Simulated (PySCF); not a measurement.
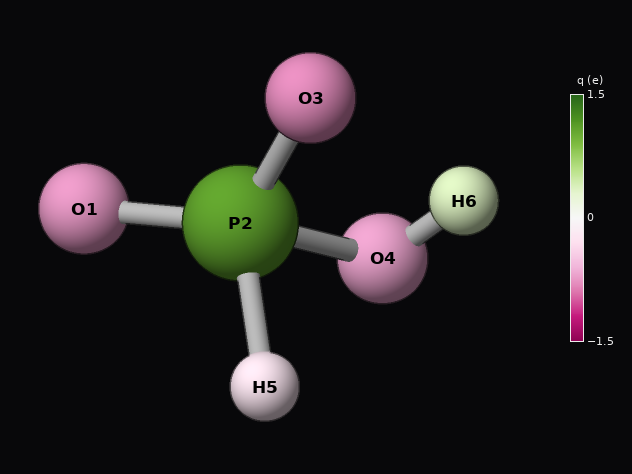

Atoms are coloured by their ESP-fitted charges. The species has charge −1 and is a spin singlet. Geometry: a distorted geometry made from a computed GFN2-xTB structure, not a minimum. Method: PBE0/pcSseg-1, gas phase (PySCF 2.14.0).

Give the ESP-fitted charges atom by atom.

| atom | value (e) |
| --- | --- |
| O1 | −0.74 |
| P2 | 1.07 |
| O3 | −0.79 |
| O4 | −0.68 |
| H5 | −0.21 |
| H6 | 0.36 |

Cost: the PBE0/pcSseg-1 NMR shielding run behind this (6 atoms in its input) took 4.1 s on one thread of Arm Neoverse V1, with a peak memory of 0.37 GiB. The host was shared with other jobs.
